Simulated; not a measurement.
Run report: AlF2, single-point calculation

AlF2, multiplicity 2, computed with wB97M-V/STO-3G, UKS.

A bond length was changed on purpose from its optimised value. The run did not end well.

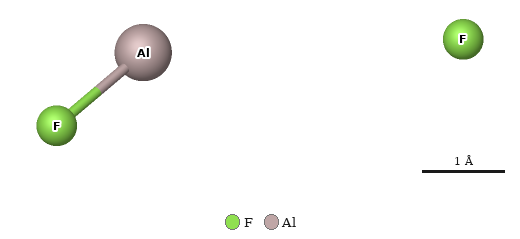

The input geometry (ball-and-stick view, seen at an oblique angle). Sticks mark near contacts. Bond lengths as drawn: Al–F 1.65 Å.

### The input
```yaml
crystal:
  periodic: [false, false, false]
  atoms:
    - symbol: F
      position_ang: [0.749453, -3.816130, -0.026802]
    - symbol: Al
      position_ang: [0.388700, 0.275400, 0.245200]
    - symbol: F
      position_ang: [-0.932500, 1.021000, -0.394800]
basis:
  gaussian:
    orbitals: STO-3G
magnetization:
  spin_polarized: true
  initial_magnetization: 1
hamiltonian:
  xc: {name: wB97M-V}
accuracy: high
```

Hardware: 1 thread of Arm Neoverse V1, 24 GiB of memory available, shared host.

Command:
```bash
dft run job.yaml --threads 1 --pin off --max-ram 2610MiB --events-out events.jsonl --progress --plain --runs-dir runs
```

### Output
```
Functional definition: wB97M-V
  name "wB97M-V"
  parameter omega = 0.3/bohr
  parameter cx = 0.15
  parameter cx01 = 1.007
  parameter cx10 = 0.259
  parameter css00 = 0.443
  parameter css04 = -1.437
  parameter css10 = -4.535
  parameter css20 = -3.390
  parameter css43 = 4.278
  parameter cos00 = 1.000
  parameter cos10 = 1.358
  parameter cos20 = 2.924
  parameter cos21 = -8.812
  parameter cos60 = -1.390
  parameter cos61 = 9.142
  parameter b = 6.0
  parameter c = 0.01
  gx(w, u) = 1 - cx + cx01*u + cx10*w
  gss(w, u) = css00 + css04*u^4 + css10*w + css20*w^2 + css43*w^4*u^3
  gos(w, u) = cos00 + cos10*w + (cos20 + cos21*u)*w^2 + (cos60 + cos61*u)*w^6
  exchange = spin_sum(e_x_unif_sr(omega)*gx(b97_w, b97_u_x)) + cx*exact_x_sr(omega) + exact_x_lr(omega)
  correlation = spin_sum(e_c_pw_mod_same_spin*gss(b97_w, b97_u_same))
      + integral(e_c_pw_mod_opposite_spin*gos(b97_w_opposite, b97_u_opposite)) + vv10(b, c)
297 factors; integrals over basis functions are off by at most 2.6e-8 eV
126 factors; integrals over basis functions are off by at most 1.0e-9 eV
mean field evaluation 1: about -11856.4872 eV, gradient 1.5e1 eV
mean field evaluation 2: about -11471.1714 eV, gradient 1.3e1 eV
mean field evaluation 4: about -11857.4717 eV, gradient 1.6e1 eV
mean field evaluation 8: about -11858.1832 eV, gradient 8.7e0 eV
mean field evaluation 16: about -11869.5385 eV, gradient 4.9e-2 eV
```

### What the run reported

| quantity | value |
| --- | --- |
| outcome | stopped at the time limit |
| wall time | 84 s |
| peak memory | 0.46 GiB |

### Diagnosis

The run was cut off by its time limit, so the output is incomplete.
